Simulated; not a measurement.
**Molecular dynamics of HfSiH$_{6}$O$_{4}$ (part 1 of 4)**

- system: HfSiH$_{6}$O$_{4}$
- method: RKS PBE0/def2-SVP

It belongs to a series of runs on one base structure; here: dynamics from the last frame of an earlier run. Figures and captions count atoms from 1; the log counts them from 0 in places.

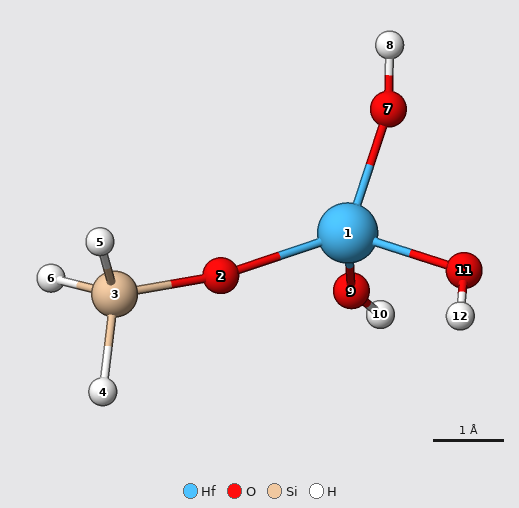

**Figure 1.** The starting structure (ball-and-stick view, seen at a tilt; atoms are numbered from 1 in the order of the input). Sticks mark near contacts. Bond lengths as drawn: Hf–O 1.88 to 2.02 Å, H–O 0.92 to 0.96 Å, H–Si 1.39 to 1.47 Å and O–Si 1.65 Å.

### Input file
```yaml
crystal:
  periodic: [false, false, false]
  atoms:
    - { symbol: Hf, position_ang: [-0.100326, -0.37548, 0.03652] }
    - { symbol: O, position_ang: [-0.772206, -0.032009, 1.907806] }
    - { symbol: Si, position_ang: [-1.086579, 0.213598, 3.509874] }
    - { symbol: H, position_ang: [-2.481446, -0.122019, 3.834593] }
    - { symbol: H, position_ang: [-0.321766, -0.642787, 4.289358] }
    - { symbol: H, position_ang: [-0.919443, 1.621174, 3.752608] }
    - { symbol: O, position_ang: [1.689027, -0.387774, -0.546421] }
    - { symbol: H, position_ang: [2.607234, -0.383961, -0.52444] }
    - { symbol: O, position_ang: [-0.962646, 1.151878, -0.956661] }
    - { symbol: H, position_ang: [-1.3021, 1.61352, -1.722958] }
    - { symbol: O, position_ang: [-0.553059, -1.819688, -1.074442] }
    - { symbol: H, position_ang: [-1.192021, -2.390346, -0.709138] }
basis:
  gaussian: { orbitals: def2-SVP }
hamiltonian:
  xc: pbe0
md:
  timestep: 0.25
  n_steps: 100
  ensemble: nve
  temperature: 300.0
  initial_velocities: maxwell_boltzmann
  seed: 364879
```

Run on 4 threads of Arm Neoverse V2, 24 GiB of memory available, shared host.

Run as:
```bash
dft run input.yaml --threads 4 --pin off --max-ram 5120MiB --backend cpu --events-out ev --progress --plain --runs-dir out
```

### Output
```
Engine: dft, aarch64-unknown-linux-gnu
Functional definition: PBE0
  parameter a = 0.25
  parameter kappa = 0.804
  parameter beta = 0.06672455060314922
  exchange = (1 - a)*pbe_x(kappa = kappa, mu = beta*pi^2/3) + a*exact_x
  correlation = pbe_c(beta = beta)
1393 factors; integrals over basis functions are off by at most 5.7e-4 eV
mean field evaluation 1: about -17437.7071 eV, gradient 1.0e2 eV
mean field evaluation 2: about -17380.5004 eV, gradient 2.0e2 eV
mean field evaluation 4: about -17455.4608 eV, gradient 8.4e0 eV
mean field evaluation 8: about -17455.6436 eV, gradient 4.0e-1 eV
mean field evaluation 16: about -17455.6440 eV, gradient 6.4e-5 eV
mean field -17455.64400735 eV, -641.4830854098 hartree, gradient 6.3e-5 eV, S^2 0.000000; 0 other end points of the search recorded, 0 dependent functions left out
the calculation of the forces begins
reference -17455.64406977 eV, -641.4830877035 hartree; 32, 32 occupied and 104, 104 virtual orbitals, 1393 factors
md step     0: t =     0.00 fs  T =   300.0 K  F+E_penalty+E_count = -17455.64400735 eV  E_kin = 0.387780 eV  conserved = -17455.25622736 eV  (28 SCF iters)
these checks for a lower state are left out or cut short: starts, cluster_reference, orbital_swaps, neighbouring_geometries, increment
1393 factors; integrals over basis functions are off by at most 5.7e-4 eV
mean field -17455.65437129 eV, -641.4834662773 hartree, gradient 1.2e-5 eV, S^2 0.000000; 0 other end points of the search recorded, 0 dependent functions left out
the calculation of the forces begins
reference -17455.65443371 eV, -641.4834685713 hartree; 32, 32 occupied and 104, 104 virtual orbitals, 1393 factors
md step     1: t =     0.25 fs  T =   307.9 K  F+E_penalty+E_count = -17455.65437129 eV  E_kin = 0.398039 eV  conserved = -17455.25633272 eV  (32 SCF iters)
[... from here on the SCF iterations and repeated set-up lines of each step are left out, up to the last step ...]
md step     2: t =     0.50 fs  T =   321.6 K  F+E_penalty+E_count = -17455.67222547 eV  E_kin = 0.415754 eV  conserved = -17455.25647190 eV  (32 SCF iters)
md step     3: t =     0.75 fs  T =   339.4 K  F+E_penalty+E_count = -17455.69533263 eV  E_kin = 0.438707 eV  conserved = -17455.25662595 eV  (32 SCF iters)
md step     4: t =     1.00 fs  T =   359.3 K  F+E_penalty+E_count = -17455.72119934 eV  E_kin = 0.464422 eV  conserved = -17455.25677741 eV  (32 SCF iters)
md step     5: t =     1.25 fs  T =   379.4 K  F+E_penalty+E_count = -17455.74735858 eV  E_kin = 0.490447 eV  conserved = -17455.25691134 eV  (32 SCF iters)
md step     6: t =     1.50 fs  T =   398.1 K  F+E_penalty+E_count = -17455.77161469 eV  E_kin = 0.514600 eV  conserved = -17455.25701519 eV  (32 SCF iters)
md step     7: t =     1.75 fs  T =   414.0 K  F+E_penalty+E_count = -17455.79223959 eV  E_kin = 0.535158 eV  conserved = -17455.25708125 eV  (32 SCF iters)
md step     8: t =     2.00 fs  T =   426.3 K  F+E_penalty+E_count = -17455.80810084 eV  E_kin = 0.550995 eV  conserved = -17455.25710619 eV  (32 SCF iters)
md step     9: t =     2.25 fs  T =   434.5 K  F+E_penalty+E_count = -17455.81871665 eV  E_kin = 0.561624 eV  conserved = -17455.25709242 eV  (32 SCF iters)
md step    10: t =     2.50 fs  T =   438.8 K  F+E_penalty+E_count = -17455.82422956 eV  E_kin = 0.567185 eV  conserved = -17455.25704474 eV  (32 SCF iters)
md step    11: t =     2.75 fs  T =   439.7 K  F+E_penalty+E_count = -17455.82531838 eV  E_kin = 0.568346 eV  conserved = -17455.25697249 eV  (32 SCF iters)
md step    12: t =     3.00 fs  T =   438.0 K  F+E_penalty+E_count = -17455.82305556 eV  E_kin = 0.566169 eV  conserved = -17455.25688665 eV  (32 SCF iters)
md step    13: t =     3.25 fs  T =   434.7 K  F+E_penalty+E_count = -17455.81873862 eV  E_kin = 0.561941 eV  conserved = -17455.25679792 eV  (32 SCF iters)
md step    14: t =     3.50 fs  T =   430.9 K  F+E_penalty+E_count = -17455.81371871 eV  E_kin = 0.557002 eV  conserved = -17455.25671704 eV  (32 SCF iters)
md step    15: t =     3.75 fs  T =   427.5 K  F+E_penalty+E_count = -17455.80923876 eV  E_kin = 0.552587 eV  conserved = -17455.25665171 eV  (32 SCF iters)
md step    16: t =     4.00 fs  T =   425.3 K  F+E_penalty+E_count = -17455.80630173 eV  E_kin = 0.549694 eV  conserved = -17455.25660748 eV  (32 SCF iters)
md step    17: t =     4.25 fs  T =   424.7 K  F+E_penalty+E_count = -17455.80557392 eV  E_kin = 0.548986 eV  conserved = -17455.25658828 eV  (29 SCF iters)
md step    18: t =     4.50 fs  T =   426.1 K  F+E_penalty+E_count = -17455.80732848 eV  E_kin = 0.550733 eV  conserved = -17455.25659544 eV  (32 SCF iters)
md step    19: t =     4.75 fs  T =   429.2 K  F+E_penalty+E_count = -17455.81143530 eV  E_kin = 0.554809 eV  conserved = -17455.25662604 eV  (32 SCF iters)
md step    20: t =     5.00 fs  T =   433.8 K  F+E_penalty+E_count = -17455.81740435 eV  E_kin = 0.560730 eV  conserved = -17455.25667440 eV  (32 SCF iters)
md step    21: t =     5.25 fs  T =   439.2 K  F+E_penalty+E_count = -17455.82447859 eV  E_kin = 0.567747 eV  conserved = -17455.25673128 eV  (32 SCF iters)
md step    22: t =     5.50 fs  T =   444.8 K  F+E_penalty+E_count = -17455.83177791 eV  E_kin = 0.574992 eV  conserved = -17455.25678541 eV  (32 SCF iters)
md step    23: t =     5.75 fs  T =   450.0 K  F+E_penalty+E_count = -17455.83847984 eV  E_kin = 0.581656 eV  conserved = -17455.25682422 eV  (32 SCF iters)
md step    24: t =     6.00 fs  T =   454.3 K  F+E_penalty+E_count = -17455.84401605 eV  E_kin = 0.587180 eV  conserved = -17455.25683602 eV  (32 SCF iters)
md step    25: t =     6.25 fs  T =   457.6 K  F+E_penalty+E_count = -17455.84824814 eV  E_kin = 0.591435 eV  conserved = -17455.25681301 eV  (32 SCF iters)
md step    26: t =     6.50 fs  T =   460.2 K  F+E_penalty+E_count = -17455.85157770 eV  E_kin = 0.594823 eV  conserved = -17455.25675476 eV  (33 SCF iters)
md step    27: t =     6.75 fs  T =   462.8 K  F+E_penalty+E_count = -17455.85494568 eV  E_kin = 0.598276 eV  conserved = -17455.25666954 eV  (33 SCF iters)
md step    28: t =     7.00 fs  T =   466.6 K  F+E_penalty+E_count = -17455.85969886 eV  E_kin = 0.603125 eV  conserved = -17455.25657373 eV  (33 SCF iters)
md step    29: t =     7.25 fs  T =   472.6 K  F+E_penalty+E_count = -17455.86733558 eV  E_kin = 0.610848 eV  conserved = -17455.25648723 eV  (33 SCF iters)
md step    30: t =     7.50 fs  T =   481.8 K  F+E_penalty+E_count = -17455.87919263 eV  E_kin = 0.622764 eV  conserved = -17455.25642893 eV  (32 SCF iters)
md step    31: t =     7.75 fs  T =   494.9 K  F+E_penalty+E_count = -17455.89615763 eV  E_kin = 0.639748 eV  conserved = -17455.25641007 eV  (31 SCF iters)
md step    32: t =     8.00 fs  T =   512.2 K  F+E_penalty+E_count = -17455.91849535 eV  E_kin = 0.662064 eV  conserved = -17455.25643160 eV  (31 SCF iters)
md step    33: t =     8.25 fs  T =   533.3 K  F+E_penalty+E_count = -17455.94582985 eV  E_kin = 0.689344 eV  conserved = -17455.25648554 eV  (31 SCF iters)
md step    34: t =     8.50 fs  T =   557.6 K  F+E_penalty+E_count = -17455.97726393 eV  E_kin = 0.720704 eV  conserved = -17455.25655948 eV  (30 SCF iters)
md step    35: t =     8.75 fs  T =   584.0 K  F+E_penalty+E_count = -17456.01156986 eV  E_kin = 0.754928 eV  conserved = -17455.25664177 eV  (31 SCF iters)
md step    36: t =     9.00 fs  T =   611.7 K  F+E_penalty+E_count = -17456.04737475 eV  E_kin = 0.790651 eV  conserved = -17455.25672418 eV  (29 SCF iters)
md step    37: t =     9.25 fs  T =   639.4 K  F+E_penalty+E_count = -17456.08329571 eV  E_kin = 0.826492 eV  conserved = -17455.25680346 eV  (31 SCF iters)
md step    38: t =     9.50 fs  T =   666.2 K  F+E_penalty+E_count = -17456.11801479 eV  E_kin = 0.861137 eV  conserved = -17455.25687737 eV  (31 SCF iters)
md step    39: t =     9.75 fs  T =   691.2 K  F+E_penalty+E_count = -17456.15032637 eV  E_kin = 0.893383 eV  conserved = -17455.25694303 eV  (31 SCF iters)
md step    40: t =    10.00 fs  T =   713.4 K  F+E_penalty+E_count = -17456.17918501 eV  E_kin = 0.922189 eV  conserved = -17455.25699641 eV  (31 SCF iters)
md step    41: t =    10.25 fs  T =   732.4 K  F+E_penalty+E_count = -17456.20376691 eV  E_kin = 0.946734 eV  conserved = -17455.25703305 eV  (31 SCF iters)
md step    42: t =    10.50 fs  T =   747.7 K  F+E_penalty+E_count = -17456.22353623 eV  E_kin = 0.966486 eV  conserved = -17455.25704976 eV  (31 SCF iters)
md step    43: t =    10.75 fs  T =   759.1 K  F+E_penalty+E_count = -17456.23829369 eV  E_kin = 0.981248 eV  conserved = -17455.25704529 eV  (31 SCF iters)
md step    44: t =    11.00 fs  T =   766.8 K  F+E_penalty+E_count = -17456.24818900 eV  E_kin = 0.991168 eV  conserved = -17455.25702104 eV  (31 SCF iters)
md step    45: t =    11.25 fs  T =   771.1 K  F+E_penalty+E_count = -17456.25368845 eV  E_kin = 0.996706 eV  conserved = -17455.25698211 eV  (31 SCF iters)
md step    46: t =    11.50 fs  T =   772.5 K  F+E_penalty+E_count = -17456.25549871 eV  E_kin = 0.998564 eV  conserved = -17455.25693469 eV  (31 SCF iters)
md step    47: t =    11.75 fs  T =   771.8 K  F+E_penalty+E_count = -17456.25446545 eV  E_kin = 0.997581 eV  conserved = -17455.25688480 eV  (31 SCF iters)
md step    48: t =    12.00 fs  T =   769.5 K  F+E_penalty+E_count = -17456.25146677 eV  E_kin = 0.994627 eV  conserved = -17455.25683980 eV  (31 SCF iters)
md step    49: t =    12.25 fs  T =   766.3 K  F+E_penalty+E_count = -17456.24730869 eV  E_kin = 0.990505 eV  conserved = -17455.25680411 eV  (31 SCF iters)
md step    50: t =    12.50 fs  T =   762.7 K  F+E_penalty+E_count = -17456.24264685 eV  E_kin = 0.985866 eV  conserved = -17455.25678084 eV  (31 SCF iters)
md step    51: t =    12.75 fs  T =   759.1 K  F+E_penalty+E_count = -17456.23793454 eV  E_kin = 0.981163 eV  conserved = -17455.25677142 eV  (31 SCF iters)
md step    52: t =    13.00 fs  T =   755.6 K  F+E_penalty+E_count = -17456.23340255 eV  E_kin = 0.976628 eV  conserved = -17455.25677464 eV  (31 SCF iters)
md step    53: t =    13.25 fs  T =   752.2 K  F+E_penalty+E_count = -17456.22907527 eV  E_kin = 0.972288 eV  conserved = -17455.25678752 eV  (32 SCF iters)
md step    54: t =    13.50 fs  T =   748.9 K  F+E_penalty+E_count = -17456.22481986 eV  E_kin = 0.968015 eV  conserved = -17455.25680493 eV  (32 SCF iters)
md step    55: t =    13.75 fs  T =   745.5 K  F+E_penalty+E_count = -17456.22042852 eV  E_kin = 0.963608 eV  conserved = -17455.25682006 eV  (29 SCF iters)
md step    56: t =    14.00 fs  T =   741.8 K  F+E_penalty+E_count = -17456.21572602 eV  E_kin = 0.958901 eV  conserved = -17455.25682518 eV  (32 SCF iters)
md step    57: t =    14.25 fs  T =   738.0 K  F+E_penalty+E_count = -17456.21068878 eV  E_kin = 0.953876 eV  conserved = -17455.25681313 eV  (32 SCF iters)
md step    58: t =    14.50 fs  T =   734.0 K  F+E_penalty+E_count = -17456.20555235 eV  E_kin = 0.948772 eV  conserved = -17455.25678004 eV  (32 SCF iters)
md step    59: t =    14.75 fs  T =   730.4 K  F+E_penalty+E_count = -17456.20087221 eV  E_kin = 0.944146 eV  conserved = -17455.25672614 eV  (32 SCF iters)
md step    60: t =    15.00 fs  T =   727.9 K  F+E_penalty+E_count = -17456.19750847 eV  E_kin = 0.940850 eV  conserved = -17455.25665867 eV  (32 SCF iters)
md step    61: t =    15.25 fs  T =   727.2 K  F+E_penalty+E_count = -17456.19650826 eV  E_kin = 0.939917 eV  conserved = -17455.25659154 eV  (32 SCF iters)
md step    62: t =    15.50 fs  T =   729.0 K  F+E_penalty+E_count = -17456.19889146 eV  E_kin = 0.942350 eV  conserved = -17455.25654174 eV  (32 SCF iters)
md step    63: t =    15.75 fs  T =   734.1 K  F+E_penalty+E_count = -17456.20538620 eV  E_kin = 0.948861 eV  conserved = -17455.25652482 eV  (31 SCF iters)
md step    64: t =    16.00 fs  T =   742.4 K  F+E_penalty+E_count = -17456.21618974 eV  E_kin = 0.959640 eV  conserved = -17455.25654995 eV  (31 SCF iters)
md step    65: t =    16.25 fs  T =   753.7 K  F+E_penalty+E_count = -17456.23083604 eV  E_kin = 0.974221 eV  conserved = -17455.25661474 eV  (31 SCF iters)
md step    66: t =    16.50 fs  T =   767.1 K  F+E_penalty+E_count = -17456.24822828 eV  E_kin = 0.991521 eV  conserved = -17455.25670708 eV  (31 SCF iters)
md step    67: t =    16.75 fs  T =   781.4 K  F+E_penalty+E_count = -17456.26682338 eV  E_kin = 1.010014 eV  conserved = -17455.25680901 eV  (31 SCF iters)
md step    68: t =    17.00 fs  T =   795.3 K  F+E_penalty+E_count = -17456.28490471 eV  E_kin = 1.028001 eV  conserved = -17455.25690373 eV  (31 SCF iters)
md step    69: t =    17.25 fs  T =   807.6 K  F+E_penalty+E_count = -17456.30084557 eV  E_kin = 1.043865 eV  conserved = -17455.25698038 eV  (31 SCF iters)
md step    70: t =    17.50 fs  T =   817.2 K  F+E_penalty+E_count = -17456.31328861 eV  E_kin = 1.056253 eV  conserved = -17455.25703608 eV  (31 SCF iters)
md step    71: t =    17.75 fs  T =   823.3 K  F+E_penalty+E_count = -17456.32121201 eV  E_kin = 1.064140 eV  conserved = -17455.25707171 eV  (31 SCF iters)
md step    72: t =    18.00 fs  T =   825.3 K  F+E_penalty+E_count = -17456.32391745 eV  E_kin = 1.066826 eV  conserved = -17455.25709171 eV  (32 SCF iters)
md step    73: t =    18.25 fs  T =   823.1 K  F+E_penalty+E_count = -17456.32098246 eV  E_kin = 1.063884 eV  conserved = -17455.25709823 eV  (32 SCF iters)
md step    74: t =    18.50 fs  T =   816.3 K  F+E_penalty+E_count = -17456.31223409 eV  E_kin = 1.055144 eV  conserved = -17455.25709052 eV  (29 SCF iters)
md step    75: t =    18.75 fs  T =   805.1 K  F+E_penalty+E_count = -17456.29775976 eV  E_kin = 1.040693 eV  conserved = -17455.25706697 eV  (32 SCF iters)
md step    76: t =    19.00 fs  T =   789.8 K  F+E_penalty+E_count = -17456.27793773 eV  E_kin = 1.020915 eV  conserved = -17455.25702313 eV  (32 SCF iters)
md step    77: t =    19.25 fs  T =   770.9 K  F+E_penalty+E_count = -17456.25347209 eV  E_kin = 0.996512 eV  conserved = -17455.25695970 eV  (32 SCF iters)
md step    78: t =    19.50 fs  T =   749.3 K  F+E_penalty+E_count = -17456.22538416 eV  E_kin = 0.968504 eV  conserved = -17455.25687969 eV  (33 SCF iters)
md step    79: t =    19.75 fs  T =   725.8 K  F+E_penalty+E_count = -17456.19496070 eV  E_kin = 0.938171 eV  conserved = -17455.25678927 eV  (32 SCF iters)
md step    80: t =    20.00 fs  T =   701.7 K  F+E_penalty+E_count = -17456.16365533 eV  E_kin = 0.906959 eV  conserved = -17455.25669682 eV  (32 SCF iters)
md step    81: t =    20.25 fs  T =   678.0 K  F+E_penalty+E_count = -17456.13295840 eV  E_kin = 0.876347 eV  conserved = -17455.25661104 eV  (32 SCF iters)
md step    82: t =    20.50 fs  T =   655.8 K  F+E_penalty+E_count = -17456.10425700 eV  E_kin = 0.847717 eV  conserved = -17455.25653960 eV  (32 SCF iters)
md step    83: t =    20.75 fs  T =   636.1 K  F+E_penalty+E_count = -17456.07870620 eV  E_kin = 0.822216 eV  conserved = -17455.25648972 eV  (32 SCF iters)
md step    84: t =    21.00 fs  T =   619.4 K  F+E_penalty+E_count = -17456.05712285 eV  E_kin = 0.800658 eV  conserved = -17455.25646531 eV  (32 SCF iters)
md step    85: t =    21.25 fs  T =   606.1 K  F+E_penalty+E_count = -17456.03992062 eV  E_kin = 0.783452 eV  conserved = -17455.25646816 eV  (32 SCF iters)
md step    86: t =    21.50 fs  T =   596.2 K  F+E_penalty+E_count = -17456.02708778 eV  E_kin = 0.770591 eV  conserved = -17455.25649643 eV  (32 SCF iters)
md step    87: t =    21.75 fs  T =   589.3 K  F+E_penalty+E_count = -17456.01821616 eV  E_kin = 0.761671 eV  conserved = -17455.25654484 eV  (32 SCF iters)
md step    88: t =    22.00 fs  T =   584.8 K  F+E_penalty+E_count = -17456.01258201 eV  E_kin = 0.755976 eV  conserved = -17455.25660558 eV  (32 SCF iters)
md step    89: t =    22.25 fs  T =   582.2 K  F+E_penalty+E_count = -17456.00927281 eV  E_kin = 0.752605 eV  conserved = -17455.25666813 eV  (32 SCF iters)
md step    90: t =    22.50 fs  T =   580.7 K  F+E_penalty+E_count = -17456.00735207 eV  E_kin = 0.750631 eV  conserved = -17455.25672089 eV  (33 SCF iters)
md step    91: t =    22.75 fs  T =   579.7 K  F+E_penalty+E_count = -17456.00603932 eV  E_kin = 0.749286 eV  conserved = -17455.25675318 eV  (33 SCF iters)
md step    92: t =    23.00 fs  T =   578.8 K  F+E_penalty+E_count = -17456.00487291 eV  E_kin = 0.748115 eV  conserved = -17455.25675779 eV  (29 SCF iters)
md step    93: t =    23.25 fs  T =   578.0 K  F+E_penalty+E_count = -17456.00381480 eV  E_kin = 0.747081 eV  conserved = -17455.25673371 eV  (32 SCF iters)
md step    94: t =    23.50 fs  T =   577.6 K  F+E_penalty+E_count = -17456.00325788 eV  E_kin = 0.746570 eV  conserved = -17455.25668778 eV  (32 SCF iters)
md step    95: t =    23.75 fs  T =   578.1 K  F+E_penalty+E_count = -17456.00391425 eV  E_kin = 0.747280 eV  conserved = -17455.25663448 eV  (32 SCF iters)
md step    96: t =    24.00 fs  T =   580.2 K  F+E_penalty+E_count = -17456.00659454 eV  E_kin = 0.750004 eV  conserved = -17455.25659087 eV  (32 SCF iters)
md step    97: t =    24.25 fs  T =   584.4 K  F+E_penalty+E_count = -17456.01193927 eV  E_kin = 0.755365 eV  conserved = -17455.25657405 eV  (32 SCF iters)
md step    98: t =    24.50 fs  T =   590.7 K  F+E_penalty+E_count = -17456.02017467 eV  E_kin = 0.763583 eV  conserved = -17455.25659121 eV  (31 SCF iters)
md step    99: t =    24.75 fs  T =   599.1 K  F+E_penalty+E_count = -17456.03099205 eV  E_kin = 0.774352 eV  conserved = -17455.25664021 eV  (32 SCF iters)
these checks for a lower state are left out or cut short: starts, cluster_reference, orbital_swaps, neighbouring_geometries, increment
1393 factors; integrals over basis functions are off by at most 6.9e-4 eV
mean field -17456.04358189 eV, -641.4977695031 hartree, gradient 1.1e-5 eV, S^2 0.000000; 0 other end points of the search recorded, 0 dependent functions left out
the calculation of the forces begins
reference -17456.04364387 eV, -641.4977717807 hartree; 32, 32 occupied and 104, 104 virtual orbitals, 1393 factors
1393 factors; integrals over basis functions are off by at most 6.9e-4 eV
mean field evaluation 832: about -17456.0436 eV, gradient 5.0e-5 eV
mean field -17456.04358189 eV, -641.4977695031 hartree, gradient 1.1e-5 eV, S^2 0.000000; 1 other end points of the search recorded, 0 dependent functions left out
the calculation of the forces begins
reference -17456.04364387 eV, -641.4977717807 hartree; 32, 32 occupied and 104, 104 virtual orbitals, 1393 factors
md step   100: t =    25.00 fs  T =   608.8 K  F+E_penalty+E_count = -17456.04358189 eV  E_kin = 0.786872 eV  conserved = -17455.25670945 eV  (29 SCF iters)
```

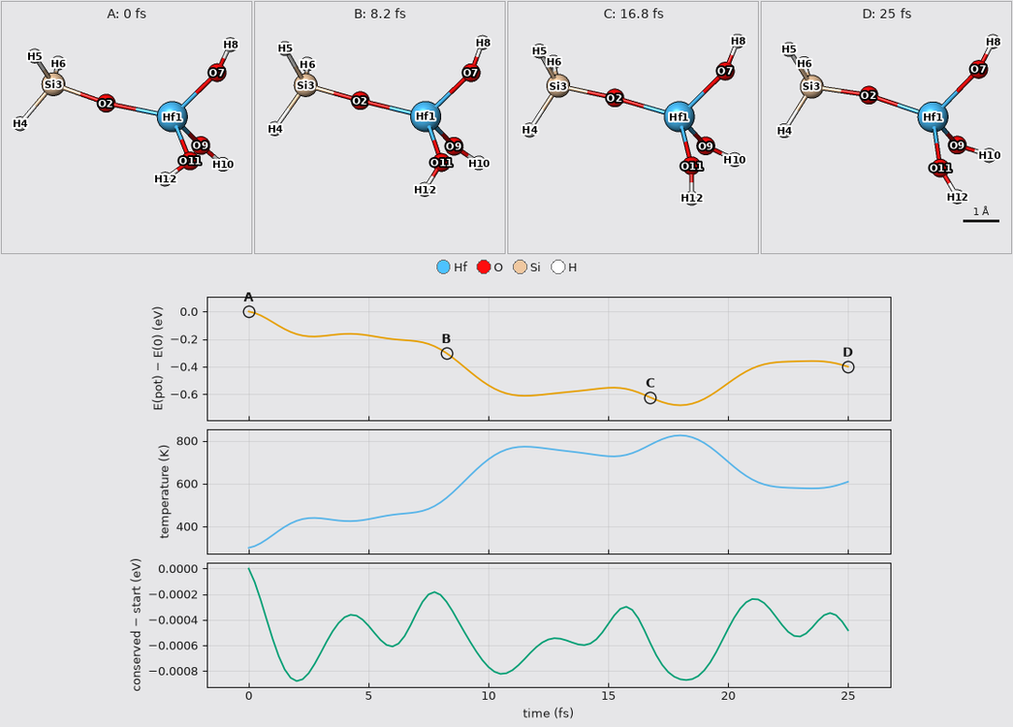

**Figure 2.** Frames of the molecular dynamics (ball-and-stick, seen at a tilt) above the curves, on which the letters mark them. The trajectory kept here has 101 frames over 25 fs. The temperature starts at 300 K, ranges from 300 to 825 K and averages 699 K over the second half. The potential energy ends 0.400 eV below its first value. The conserved quantity stays within 0.00088 eV. After an unweighted best fit of the last frame on the first, the root-mean-square displacement is 0.40 Å, and H12 has moved furthest (0.92 Å).

Time and hardware: the PBE0/def2-SVP dynamics run behind this (12 atoms in its input) needed 4.6 min of wall time on 4 threads of Arm Neoverse V2. The machine was shared with other jobs. The program was a development build.
